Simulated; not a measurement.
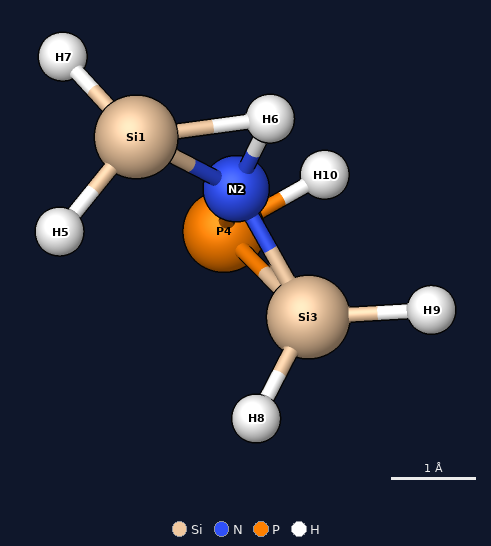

*The structure as given in the input (ball-and-stick view, seen at a tilt; atoms are numbered from 1 in the order of the input).*

**Run report: Si2PNH6, molecular dynamics (part 1 of 4)**

- system: Si2PNH6
- method: RKS r2SCAN/def2-SVP

It belongs to a series of runs on one base structure; here: dynamics from the highest image of the converged band. Figures and captions count atoms from 1; the log counts them from 0 in places.

Input
```yaml
crystal:
  periodic: [false, false, false]
  atoms:
    - { symbol: Si, position_ang: [-1.264264, 1.328297, -0.60933] }
    - { symbol: "N", position_ang: [0.191638, 0.312894, 0.007721] }
    - { symbol: Si, position_ang: [0.262158, -1.24896, 0.827223] }
    - { symbol: P, position_ang: [1.620493, -0.676864, -0.820849] }
    - { symbol: H, position_ang: [-2.291917, 0.4035, -1.216435] }
    - { symbol: H, position_ang: [-0.2214, 1.34364, 0.68397] }
    - { symbol: H, position_ang: [-0.687099, 2.085787, -1.769644] }
    - { symbol: H, position_ang: [-0.835023, -2.214957, 0.565473] }
    - { symbol: H, position_ang: [0.682171, -1.186035, 2.250905] }
    - { symbol: H, position_ang: [2.626442, -0.198603, 0.084066] }
basis:
  gaussian: { orbitals: def2-SVP }
hamiltonian:
  xc: r2scan
md:
  timestep: 0.5
  n_steps: 200
  ensemble: nve
  temperature: 100.0
  initial_velocities: maxwell_boltzmann
  seed: 5535
```

Launch command:
```bash
dft run input.yaml --threads 2 --pin off --max-ram 3072MiB --backend cpu --events-out ev --progress --plain --runs-dir out
```

Output
```
Engine: dft, aarch64-unknown-linux-gnu
Functional definition: r2SCAN
  parameter k0 = 0.174
  parameter k1 = 0.065
  parameter a1 = 4.9479
  exchange = r2scan_x(k0 = k0, k1 = k1, a1 = a1)
  correlation = r2scan_c
1119 factors; their error is unknown
mean field evaluation 1: about -26611.1091 eV, gradient 5.1e1 eV
mean field evaluation 2: about -26576.9910 eV, gradient 1.2e2 eV
mean field evaluation 4: about -26616.3395 eV, gradient 1.0e1 eV
mean field evaluation 8: about -26616.8367 eV, gradient 2.3e-1 eV
mean field evaluation 16: about -26616.7596 eV, gradient 2.9e-4 eV
mean field -26616.75961745 eV, -978.1478744538 hartree, gradient 5.1e-5 eV, S^2 0.000000; 0 other end points of the search recorded, 0 dependent functions left out
the calculation of the forces begins
reference -26616.75962818 eV, -978.1478748479 hartree; 28, 28 occupied and 70, 70 virtual orbitals, 1119 factors
md step     0: t =     0.00 fs  T =   100.0 K  F+E_penalty+E_count = -26616.75961745 eV  E_kin = 0.103408 eV  conserved = -26616.65620945 eV  (28 SCF iters)
these checks for a lower state are left out or cut short: starts, cluster_reference, orbital_swaps, neighbouring_geometries, increment
1119 factors; their error is unknown
mean field -26616.75879000 eV, -978.1478440453 hartree, gradient 2.5e-5 eV, S^2 0.000000; 0 other end points of the search recorded, 0 dependent functions left out
the calculation of the forces begins
reference -26616.75880073 eV, -978.1478444396 hartree; 28, 28 occupied and 70, 70 virtual orbitals, 1119 factors
md step     1: t =     0.50 fs  T =    99.2 K  F+E_penalty+E_count = -26616.75879000 eV  E_kin = 0.102587 eV  conserved = -26616.65620261 eV  (32 SCF iters)
[... from here on the SCF iterations and repeated set-up lines of each step are left out, up to the last step ...]
md step     2: t =     1.00 fs  T =    96.8 K  F+E_penalty+E_count = -26616.75629645 eV  E_kin = 0.100113 eV  conserved = -26616.65618375 eV  (33 SCF iters)
md step     3: t =     1.50 fs  T =    93.1 K  F+E_penalty+E_count = -26616.75243656 eV  E_kin = 0.096281 eV  conserved = -26616.65615531 eV  (32 SCF iters)
md step     4: t =     2.00 fs  T =    88.5 K  F+E_penalty+E_count = -26616.74766058 eV  E_kin = 0.091539 eV  conserved = -26616.65612207 eV  (32 SCF iters)
md step     5: t =     2.50 fs  T =    83.6 K  F+E_penalty+E_count = -26616.74249249 eV  E_kin = 0.086402 eV  conserved = -26616.65609008 eV  (32 SCF iters)
md step     6: t =     3.00 fs  T =    78.7 K  F+E_penalty+E_count = -26616.73743720 eV  E_kin = 0.081372 eV  conserved = -26616.65606547 eV  (25 SCF iters)
md step     7: t =     3.50 fs  T =    74.3 K  F+E_penalty+E_count = -26616.73288963 eV  E_kin = 0.076838 eV  conserved = -26616.65605151 eV  (26 SCF iters)
md step     8: t =     4.00 fs  T =    70.6 K  F+E_penalty+E_count = -26616.72907252 eV  E_kin = 0.073022 eV  conserved = -26616.65605012 eV  (25 SCF iters)
md step     9: t =     4.50 fs  T =    67.6 K  F+E_penalty+E_count = -26616.72601006 eV  E_kin = 0.069950 eV  conserved = -26616.65605999 eV  (25 SCF iters)
md step    10: t =     5.00 fs  T =    65.2 K  F+E_penalty+E_count = -26616.72354854 eV  E_kin = 0.067471 eV  conserved = -26616.65607747 eV  (25 SCF iters)
md step    11: t =     5.50 fs  T =    63.2 K  F+E_penalty+E_count = -26616.72141484 eV  E_kin = 0.065318 eV  conserved = -26616.65609727 eV  (26 SCF iters)
md step    12: t =     6.00 fs  T =    61.1 K  F+E_penalty+E_count = -26616.71929750 eV  E_kin = 0.063184 eV  conserved = -26616.65611362 eV  (34 SCF iters)
md step    13: t =     6.50 fs  T =    58.8 K  F+E_penalty+E_count = -26616.71693252 eV  E_kin = 0.060809 eV  conserved = -26616.65612350 eV  (34 SCF iters)
md step    14: t =     7.00 fs  T =    56.1 K  F+E_penalty+E_count = -26616.71416736 eV  E_kin = 0.058044 eV  conserved = -26616.65612320 eV  (34 SCF iters)
md step    15: t =     7.50 fs  T =    53.1 K  F+E_penalty+E_count = -26616.71100542 eV  E_kin = 0.054893 eV  conserved = -26616.65611240 eV  (34 SCF iters)
md step    16: t =     8.00 fs  T =    49.8 K  F+E_penalty+E_count = -26616.70761352 eV  E_kin = 0.051521 eV  conserved = -26616.65609264 eV  (34 SCF iters)
md step    17: t =     8.50 fs  T =    46.6 K  F+E_penalty+E_count = -26616.70430162 eV  E_kin = 0.048235 eV  conserved = -26616.65606650 eV  (34 SCF iters)
md step    18: t =     9.00 fs  T =    43.9 K  F+E_penalty+E_count = -26616.70148193 eV  E_kin = 0.045445 eV  conserved = -26616.65603733 eV  (30 SCF iters)
md step    19: t =     9.50 fs  T =    42.2 K  F+E_penalty+E_count = -26616.69961632 eV  E_kin = 0.043608 eV  conserved = -26616.65600849 eV  (26 SCF iters)
md step    20: t =    10.00 fs  T =    41.8 K  F+E_penalty+E_count = -26616.69916265 eV  E_kin = 0.043180 eV  conserved = -26616.65598286 eV  (26 SCF iters)
md step    21: t =    10.50 fs  T =    43.1 K  F+E_penalty+E_count = -26616.70052885 eV  E_kin = 0.044566 eV  conserved = -26616.65596245 eV  (32 SCF iters)
md step    22: t =    11.00 fs  T =    46.5 K  F+E_penalty+E_count = -26616.70404165 eV  E_kin = 0.048094 eV  conserved = -26616.65594780 eV  (32 SCF iters)
md step    23: t =    11.50 fs  T =    52.2 K  F+E_penalty+E_count = -26616.70993634 eV  E_kin = 0.053998 eV  conserved = -26616.65593811 eV  (33 SCF iters)
md step    24: t =    12.00 fs  T =    60.4 K  F+E_penalty+E_count = -26616.71836987 eV  E_kin = 0.062439 eV  conserved = -26616.65593114 eV  (31 SCF iters)
md step    25: t =    12.50 fs  T =    71.1 K  F+E_penalty+E_count = -26616.72945892 eV  E_kin = 0.073536 eV  conserved = -26616.65592300 eV  (33 SCF iters)
md step    26: t =    13.00 fs  T =    84.6 K  F+E_penalty+E_count = -26616.74334242 eV  E_kin = 0.087434 eV  conserved = -26616.65590863 eV  (31 SCF iters)
md step    27: t =    13.50 fs  T =   100.9 K  F+E_penalty+E_count = -26616.76026318 eV  E_kin = 0.104381 eV  conserved = -26616.65588231 eV  (31 SCF iters)
md step    28: t =    14.00 fs  T =   120.7 K  F+E_penalty+E_count = -26616.78066058 eV  E_kin = 0.124822 eV  conserved = -26616.65583840 eV  (31 SCF iters)
md step    29: t =    14.50 fs  T =   144.6 K  F+E_penalty+E_count = -26616.80526223 eV  E_kin = 0.149489 eV  conserved = -26616.65577273 eV  (32 SCF iters)
md step    30: t =    15.00 fs  T =   173.6 K  F+E_penalty+E_count = -26616.83515789 eV  E_kin = 0.179475 eV  conserved = -26616.65568252 eV  (32 SCF iters)
md step    31: t =    15.50 fs  T =   209.1 K  F+E_penalty+E_count = -26616.87184126 eV  E_kin = 0.216272 eV  conserved = -26616.65556906 eV  (32 SCF iters)
md step    32: t =    16.00 fs  T =   253.1 K  F+E_penalty+E_count = -26616.91719792 eV  E_kin = 0.261759 eV  conserved = -26616.65543911 eV  (32 SCF iters)
md step    33: t =    16.50 fs  T =   307.6 K  F+E_penalty+E_count = -26616.97342453 eV  E_kin = 0.318121 eV  conserved = -26616.65530319 eV  (31 SCF iters)
md step    34: t =    17.00 fs  T =   374.9 K  F+E_penalty+E_count = -26617.04287794 eV  E_kin = 0.387701 eV  conserved = -26616.65517727 eV  (30 SCF iters)
md step    35: t =    17.50 fs  T =   457.2 K  F+E_penalty+E_count = -26617.12784638 eV  E_kin = 0.472764 eV  conserved = -26616.65508202 eV  (30 SCF iters)
md step    36: t =    18.00 fs  T =   556.3 K  F+E_penalty+E_count = -26617.23025435 eV  E_kin = 0.575213 eV  conserved = -26616.65504095 eV  (30 SCF iters)
md step    37: t =    18.50 fs  T =   673.3 K  F+E_penalty+E_count = -26617.35132223 eV  E_kin = 0.696243 eV  conserved = -26616.65507917 eV  (31 SCF iters)
md step    38: t =    19.00 fs  T =   808.4 K  F+E_penalty+E_count = -26617.49120292 eV  E_kin = 0.835984 eV  conserved = -26616.65521867 eV  (29 SCF iters)
md step    39: t =    19.50 fs  T =   960.4 K  F+E_penalty+E_count = -26617.64865381 eV  E_kin = 0.993178 eV  conserved = -26616.65547538 eV  (30 SCF iters)
md step    40: t =    20.00 fs  T =  1126.6 K  F+E_penalty+E_count = -26617.82080196 eV  E_kin = 1.164953 eV  conserved = -26616.65584922 eV  (31 SCF iters)
md step    41: t =    20.50 fs  T =  1302.4 K  F+E_penalty+E_count = -26618.00310854 eV  E_kin = 1.346786 eV  conserved = -26616.65632302 eV  (30 SCF iters)
md step    42: t =    21.00 fs  T =  1482.2 K  F+E_penalty+E_count = -26618.18960000 eV  E_kin = 1.532743 eV  conserved = -26616.65685703 eV  (29 SCF iters)
md step    43: t =    21.50 fs  T =  1659.4 K  F+E_penalty+E_count = -26618.37337810 eV  E_kin = 1.715971 eV  conserved = -26616.65740701 eV  (29 SCF iters)
md step    44: t =    22.00 fs  T =  1827.0 K  F+E_penalty+E_count = -26618.54724237 eV  E_kin = 1.889313 eV  conserved = -26616.65792979 eV  (30 SCF iters)
md step    45: t =    22.50 fs  T =  1978.5 K  F+E_penalty+E_count = -26618.70432942 eV  E_kin = 2.045942 eV  conserved = -26616.65838774 eV  (30 SCF iters)
md step    46: t =    23.00 fs  T =  2108.1 K  F+E_penalty+E_count = -26618.83869251 eV  E_kin = 2.179944 eV  conserved = -26616.65874841 eV  (30 SCF iters)
md step    47: t =    23.50 fs  T =  2211.4 K  F+E_penalty+E_count = -26618.94576735 eV  E_kin = 2.286777 eV  conserved = -26616.65899084 eV  (30 SCF iters)
md step    48: t =    24.00 fs  T =  2285.7 K  F+E_penalty+E_count = -26619.02267805 eV  E_kin = 2.363571 eV  conserved = -26616.65910745 eV  (30 SCF iters)
md step    49: t =    24.50 fs  T =  2329.8 K  F+E_penalty+E_count = -26619.06833286 eV  E_kin = 2.409233 eV  conserved = -26616.65909962 eV  (30 SCF iters)
md step    50: t =    25.00 fs  T =  2344.5 K  F+E_penalty+E_count = -26619.08334652 eV  E_kin = 2.424360 eV  conserved = -26616.65898666 eV  (30 SCF iters)
md step    51: t =    25.50 fs  T =  2331.5 K  F+E_penalty+E_count = -26619.06976542 eV  E_kin = 2.410975 eV  conserved = -26616.65879058 eV  (30 SCF iters)
md step    52: t =    26.00 fs  T =  2294.0 K  F+E_penalty+E_count = -26619.03068892 eV  E_kin = 2.372145 eV  conserved = -26616.65854418 eV  (31 SCF iters)
md step    53: t =    26.50 fs  T =  2235.4 K  F+E_penalty+E_count = -26618.96983574 eV  E_kin = 2.311563 eV  conserved = -26616.65827234 eV  (30 SCF iters)
md step    54: t =    27.00 fs  T =  2159.6 K  F+E_penalty+E_count = -26618.89117093 eV  E_kin = 2.233173 eV  conserved = -26616.65799763 eV  (30 SCF iters)
md step    55: t =    27.50 fs  T =  2070.3 K  F+E_penalty+E_count = -26618.79861334 eV  E_kin = 2.140879 eV  conserved = -26616.65773447 eV  (30 SCF iters)
md step    56: t =    28.00 fs  T =  1971.2 K  F+E_penalty+E_count = -26618.69585092 eV  E_kin = 2.038361 eV  conserved = -26616.65748994 eV  (30 SCF iters)
md step    57: t =    28.50 fs  T =  1865.4 K  F+E_penalty+E_count = -26618.58625904 eV  E_kin = 1.928993 eV  conserved = -26616.65726568 eV  (30 SCF iters)
md step    58: t =    29.00 fs  T =  1756.0 K  F+E_penalty+E_count = -26618.47289781 eV  E_kin = 1.815836 eV  conserved = -26616.65706135 eV  (29 SCF iters)
md step    59: t =    29.50 fs  T =  1645.6 K  F+E_penalty+E_count = -26618.35853660 eV  E_kin = 1.701661 eV  conserved = -26616.65687544 eV  (30 SCF iters)
md step    60: t =    30.00 fs  T =  1536.6 K  F+E_penalty+E_count = -26618.24569392 eV  E_kin = 1.588989 eV  conserved = -26616.65670493 eV  (30 SCF iters)
md step    61: t =    30.50 fs  T =  1431.4 K  F+E_penalty+E_count = -26618.13668170 eV  E_kin = 1.480132 eV  conserved = -26616.65654960 eV  (30 SCF iters)
md step    62: t =    31.00 fs  T =  1331.8 K  F+E_penalty+E_count = -26618.03361967 eV  E_kin = 1.377208 eV  conserved = -26616.65641117 eV  (30 SCF iters)
md step    63: t =    31.50 fs  T =  1239.9 K  F+E_penalty+E_count = -26617.93841426 eV  E_kin = 1.282123 eV  conserved = -26616.65629141 eV  (30 SCF iters)
md step    64: t =    32.00 fs  T =  1157.1 K  F+E_penalty+E_count = -26617.85273044 eV  E_kin = 1.196540 eV  conserved = -26616.65619086 eV  (30 SCF iters)
md step    65: t =    32.50 fs  T =  1084.9 K  F+E_penalty+E_count = -26617.77797163 eV  E_kin = 1.121860 eV  conserved = -26616.65611147 eV  (30 SCF iters)
md step    66: t =    33.00 fs  T =  1024.3 K  F+E_penalty+E_count = -26617.71525087 eV  E_kin = 1.059197 eV  conserved = -26616.65605354 eV  (30 SCF iters)
md step    67: t =    33.50 fs  T =   976.1 K  F+E_penalty+E_count = -26617.66538130 eV  E_kin = 1.009365 eV  conserved = -26616.65601661 eV  (30 SCF iters)
md step    68: t =    34.00 fs  T =   940.8 K  F+E_penalty+E_count = -26617.62888094 eV  E_kin = 0.972879 eV  conserved = -26616.65600201 eV  (30 SCF iters)
md step    69: t =    34.50 fs  T =   918.6 K  F+E_penalty+E_count = -26617.60595712 eV  E_kin = 0.949946 eV  conserved = -26616.65601105 eV  (30 SCF iters)
md step    70: t =    35.00 fs  T =   909.4 K  F+E_penalty+E_count = -26617.59647486 eV  E_kin = 0.940425 eV  conserved = -26616.65605024 eV  (30 SCF iters)
md step    71: t =    35.50 fs  T =   912.6 K  F+E_penalty+E_count = -26617.59987244 eV  E_kin = 0.943741 eV  conserved = -26616.65613120 eV  (30 SCF iters)
md step    72: t =    36.00 fs  T =   927.1 K  F+E_penalty+E_count = -26617.61500595 eV  E_kin = 0.958737 eV  conserved = -26616.65626882 eV  (30 SCF iters)
md step    73: t =    36.50 fs  T =   951.0 K  F+E_penalty+E_count = -26617.63993971 eV  E_kin = 0.983456 eV  conserved = -26616.65648392 eV  (30 SCF iters)
md step    74: t =    37.00 fs  T =   981.4 K  F+E_penalty+E_count = -26617.67168049 eV  E_kin = 1.014882 eV  conserved = -26616.65679804 eV  (30 SCF iters)
md step    75: t =    37.50 fs  T =  1014.1 K  F+E_penalty+E_count = -26617.70591907 eV  E_kin = 1.048695 eV  conserved = -26616.65722395 eV  (30 SCF iters)
md step    76: t =    38.00 fs  T =  1043.6 K  F+E_penalty+E_count = -26617.73692363 eV  E_kin = 1.079170 eV  conserved = -26616.65775346 eV  (30 SCF iters)
md step    77: t =    38.50 fs  T =  1063.2 K  F+E_penalty+E_count = -26617.75779158 eV  E_kin = 1.099462 eV  conserved = -26616.65832956 eV  (30 SCF iters)
md step    78: t =    39.00 fs  T =  1066.3 K  F+E_penalty+E_count = -26617.76142551 eV  E_kin = 1.102606 eV  conserved = -26616.65881980 eV  (29 SCF iters)
md step    79: t =    39.50 fs  T =  1047.9 K  F+E_penalty+E_count = -26617.74258580 eV  E_kin = 1.083574 eV  conserved = -26616.65901147 eV  (30 SCF iters)
md step    80: t =    40.00 fs  T =  1008.0 K  F+E_penalty+E_count = -26617.70105897 eV  E_kin = 1.042401 eV  conserved = -26616.65865835 eV  (30 SCF iters)
md step    81: t =    40.50 fs  T =   954.9 K  F+E_penalty+E_count = -26617.64503515 eV  E_kin = 0.987413 eV  conserved = -26616.65762199 eV  (30 SCF iters)
md step    82: t =    41.00 fs  T =   905.6 K  F+E_penalty+E_count = -26617.59252602 eV  E_kin = 0.936417 eV  conserved = -26616.65610915 eV  (30 SCF iters)
md step    83: t =    41.50 fs  T =   883.0 K  F+E_penalty+E_count = -26617.56779651 eV  E_kin = 0.913071 eV  conserved = -26616.65472551 eV  (30 SCF iters)
md step    84: t =    42.00 fs  T =   906.9 K  F+E_penalty+E_count = -26617.59208035 eV  E_kin = 0.937835 eV  conserved = -26616.65424507 eV  (30 SCF iters)
md step    85: t =    42.50 fs  T =   983.8 K  F+E_penalty+E_count = -26617.67243696 eV  E_kin = 1.017375 eV  conserved = -26616.65506183 eV  (30 SCF iters)
md step    86: t =    43.00 fs  T =  1101.9 K  F+E_penalty+E_count = -26617.79632270 eV  E_kin = 1.139477 eV  conserved = -26616.65684597 eV  (30 SCF iters)
md step    87: t =    43.50 fs  T =  1235.6 K  F+E_penalty+E_count = -26617.93653004 eV  E_kin = 1.277749 eV  conserved = -26616.65878086 eV  (30 SCF iters)
md step    88: t =    44.00 fs  T =  1356.7 K  F+E_penalty+E_count = -26618.06307893 eV  E_kin = 1.402957 eV  conserved = -26616.66012161 eV  (30 SCF iters)
md step    89: t =    44.50 fs  T =  1444.4 K  F+E_penalty+E_count = -26618.15417967 eV  E_kin = 1.493584 eV  conserved = -26616.66059548 eV  (30 SCF iters)
md step    90: t =    45.00 fs  T =  1489.7 K  F+E_penalty+E_count = -26618.20080666 eV  E_kin = 1.540485 eV  conserved = -26616.66032180 eV  (30 SCF iters)
md step    91: t =    45.50 fs  T =  1494.6 K  F+E_penalty+E_count = -26618.20517559 eV  E_kin = 1.545555 eV  conserved = -26616.65962070 eV  (30 SCF iters)
md step    92: t =    46.00 fs  T =  1467.5 K  F+E_penalty+E_count = -26618.17627548 eV  E_kin = 1.517488 eV  conserved = -26616.65878777 eV  (30 SCF iters)
md step    93: t =    46.50 fs  T =  1419.1 K  F+E_penalty+E_count = -26618.12549089 eV  E_kin = 1.467466 eV  conserved = -26616.65802456 eV  (30 SCF iters)
md step    94: t =    47.00 fs  T =  1359.9 K  F+E_penalty+E_count = -26618.06361730 eV  E_kin = 1.406199 eV  conserved = -26616.65741799 eV  (30 SCF iters)
md step    95: t =    47.50 fs  T =  1298.2 K  F+E_penalty+E_count = -26617.99941206 eV  E_kin = 1.342428 eV  conserved = -26616.65698452 eV  (30 SCF iters)
md step    96: t =    48.00 fs  T =  1240.3 K  F+E_penalty+E_count = -26617.93924051 eV  E_kin = 1.282540 eV  conserved = -26616.65670061 eV  (30 SCF iters)
md step    97: t =    48.50 fs  T =  1190.3 K  F+E_penalty+E_count = -26617.88738607 eV  E_kin = 1.230866 eV  conserved = -26616.65651967 eV  (30 SCF iters)
md step    98: t =    49.00 fs  T =  1151.1 K  F+E_penalty+E_count = -26617.84669995 eV  E_kin = 1.190313 eV  conserved = -26616.65638707 eV  (30 SCF iters)
md step    99: t =    49.50 fs  T =  1124.8 K  F+E_penalty+E_count = -26617.81937975 eV  E_kin = 1.163126 eV  conserved = -26616.65625417 eV  (31 SCF iters)
md step   100: t =    50.00 fs  T =  1113.6 K  F+E_penalty+E_count = -26617.80768414 eV  E_kin = 1.151598 eV  conserved = -26616.65608599 eV  (31 SCF iters)
md step   101: t =    50.50 fs  T =  1120.3 K  F+E_penalty+E_count = -26617.81440163 eV  E_kin = 1.158523 eV  conserved = -26616.65587850 eV  (31 SCF iters)
md step   102: t =    51.00 fs  T =  1148.1 K  F+E_penalty+E_count = -26617.84285966 eV  E_kin = 1.187194 eV  conserved = -26616.65566559 eV  (30 SCF iters)
md step   103: t =    51.50 fs  T =  1200.0 K  F+E_penalty+E_count = -26617.89637233 eV  E_kin = 1.240857 eV  conserved = -26616.65551526 eV  (30 SCF iters)
md step   104: t =    52.00 fs  T =  1278.1 K  F+E_penalty+E_count = -26617.97721302 eV  E_kin = 1.321706 eV  conserved = -26616.65550696 eV  (30 SCF iters)
md step   105: t =    52.50 fs  T =  1382.6 K  F+E_penalty+E_count = -26618.08544774 eV  E_kin = 1.429749 eV  conserved = -26616.65569868 eV  (30 SCF iters)
```

Time and hardware: the r2SCAN/def2-SVP dynamics run behind this (10 atoms in its input) needed 12 min (wall time) on 2 threads of Arm Neoverse V1, with a peak memory of 0.16 GiB. The host was shared, and the program was a development build.
